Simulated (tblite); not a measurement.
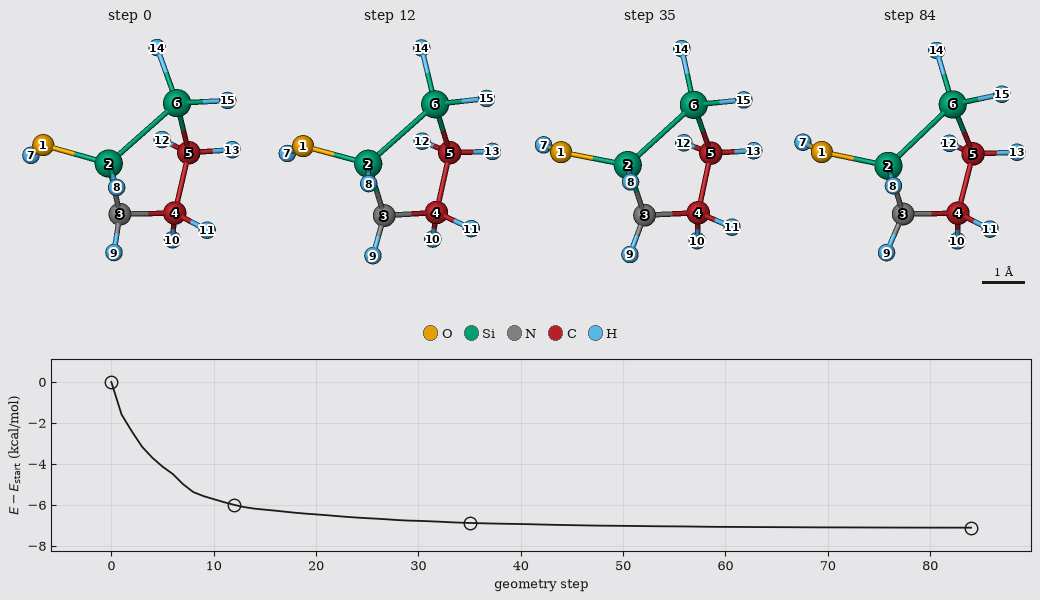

Frames of a relaxation of C₂H₉NOSi₂, marked on the history of the run. Style: ball-and-stick. Shown at a tilt.

Theory: tblite 0.8.0, GFN2-xTB geometry optimisation, gas phase. 

**Describe the path.**

The largest move after the best rigid fit is that of H7, 0.53 Å. Largest moves by element: H 0.53 Å, O 0.35 Å, Si 0.12 Å, C 0.11 Å, N 0.10 Å. Among the contacts that change: Si2–Si6 2.336 → 2.297 Å, N3–C4 1.488 → 1.452 Å, O1–Si2 1.663 → 1.631 Å, Si6–H14 1.491 → 1.471 Å. Among the angles between lasting bonds that change: O1–Si2–H8 113.5° → 98.3°, Si2–N3–H9 109.7° → 120.7°, O1–Si2–N3 101.7° → 109.9°. Groups turn about O1–Si2 by about 30°. Over 84 geometry steps the energy falls by 7.11 kcal/mol. The run took 0.56 s on 1 thread of Arm Neoverse V1, with other jobs on the host. From step 0 to 12: H atoms move most (0.23 Å), energy −5.99 kcal/mol. From step 12 to 35: H7 moves most (0.26 Å), energy −0.88 kcal/mol. From step 35 to 84: H14 moves most (0.16 Å), energy −0.23 kcal/mol.
